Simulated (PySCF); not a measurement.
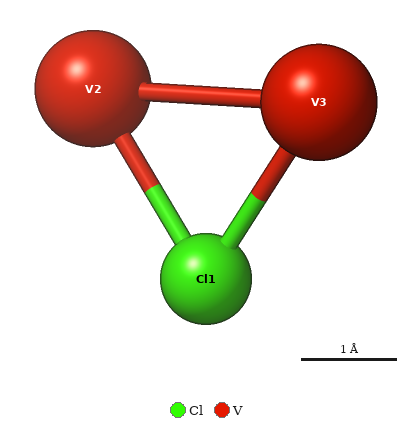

The input geometry (ball-and-stick view, seen at a tilt; atoms are numbered from 1 in the order of the input). Sticks mark near contacts. Bond lengths as drawn: Cl–V 2.38 Å and V–V 2.74 Å.

# Frequency calculation of V2Cl (charge +1)

System: V2Cl, charge +1, multiplicity 7.
Method: UKS-based B3LYP, Cl def2-SVP, V def2-SVP; non-relativistic Hamiltonian; density fitting (PySCF 2.14.0).

## Input file
```python
from pyscf import gto, scf, dft
mol = gto.M(atom='''
Cl     0.290813    -1.416316     0.000499
V     -0.099886     0.486487     1.372045
V     -0.099704     0.485557    -1.372388''',
    basis={'Cl': 'def2-SVP', 'V': 'def2-SVP'},
    charge=1, spin=6)
mf = dft.UKS(mol, xc='B3LYP')
mf.grids.atom_grid = (75, 302)
aux = {'Cl': 'def2-universal-JKFIT', 'V': 'def2-universal-JKFIT'}
mf = mf.density_fit(auxbasis=aux)
mf.conv_tol = 1e-09
mf.diis_space = 10
mf.max_cycle = 60
mf.verbose = 4
mf.kernel()
```

The script is an equivalent of the set-up of the self-consistent field. The run itself was carried out by a driver, which started from the orbitals of the step before it where there was one and computed the further properties.

Run on 2 threads of Arm Neoverse N1, 54 GiB of memory available, shared host.

Run as:
```bash
OMP_NUM_THREADS=2 python axn.py task.json out
```

## What the program printed
```
init E= -2347.57410413169
  alpha nocc = 34  HOMO = -0.376700348586722  LUMO = -0.196287959091951
  beta  nocc = 28  HOMO = -0.347741929700151  LUMO = -0.243709674517768
  HOMO = -0.3477419297  LUMO = -0.243709674518  gap/eV = 2.83086
cycle= 1 E= -2347.5741041317  delta_E= -6.37e-12  |g|= 1.13e-06  |ddm|= 7.7e-06
  alpha nocc = 34  HOMO = -0.37670031085101  LUMO = -0.196288024939277
  beta  nocc = 28  HOMO = -0.34774198462152  LUMO = -0.243709679196981
  HOMO = -0.347741984622  LUMO = -0.243709679197  gap/eV = 2.83086
Extra cycle  E= -2347.57410413172  delta_E= -2.82e-11  |g|= 1.1e-06  |ddm|= 7.39e-06
converged SCF energy = -2347.57410413172  <S^2> = 12.049157  2S+1 = 7.0140309
```

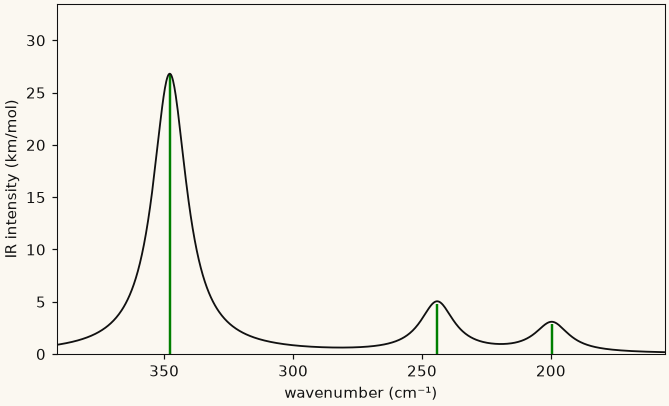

Harmonic infrared spectrum, unscaled: sticks (degenerate modes added up, dark ones marked on the axis) with a Lorentzian envelope of 16 cm⁻¹ full width, scaled to the tallest stick. 3 modes from 200 to 348 cm⁻¹, none imaginary. The strongest line is at 348 cm⁻¹ (27 km/mol). All modes, in cm⁻¹ (km/mol): 200 (2.9), 244 (4.8), 348 (27).

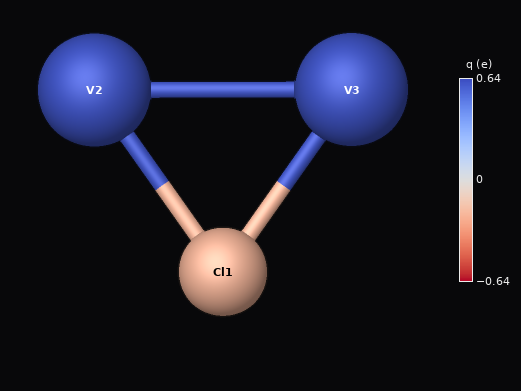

Mulliken charges, as the colour of each atom (ball-and-stick view, seen on its broad side; atoms are numbered from 1 in the order of the input). By element: Cl −0.21 and V +0.61 e.

## Summary

```json
{"quantity": "outcome", "value": "converged"}
{"quantity": "total energy", "value": "−2347.574104 hartree"}
{"quantity": "⟨S²⟩", "value": "12.049"}
{"quantity": "zero-point energy", "value": "0.001803 hartree"}
{"quantity": "wavenumbers, lowest and highest", "value": "200 and 348 cm⁻¹"}
{"quantity": "wall time", "value": "2 min (CPU time 3.4 min)"}
{"quantity": "peak memory", "value": "0.83 GiB"}
```

## Notes

Checks after the run noted: the SCF density has lower symmetry than the nuclear frame.
